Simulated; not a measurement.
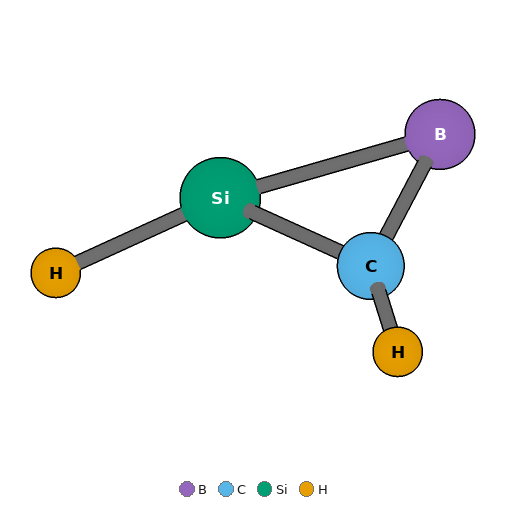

State: neutral, doublet. Computed geometry: PBE0-D4/def2-TZVP optimisation. No frequency run is at hand to confirm it as a minimum. Level of theory: UKS PBE0-D4/def2-TZVP.

Predict the main results.

The species is CH₂BSi (`B1=C[SiH]1`).
- dipole moment: 2.01 D
- ⟨S²⟩ of the determinant: 0.763

Time and hardware: the PBE0-D4/def2-TZVP relaxation behind this (5 atoms in its input) took 15 s (wall time) on 2 threads of Intel Xeon 6975P-C. The host was shared with other jobs. The program was a development build.
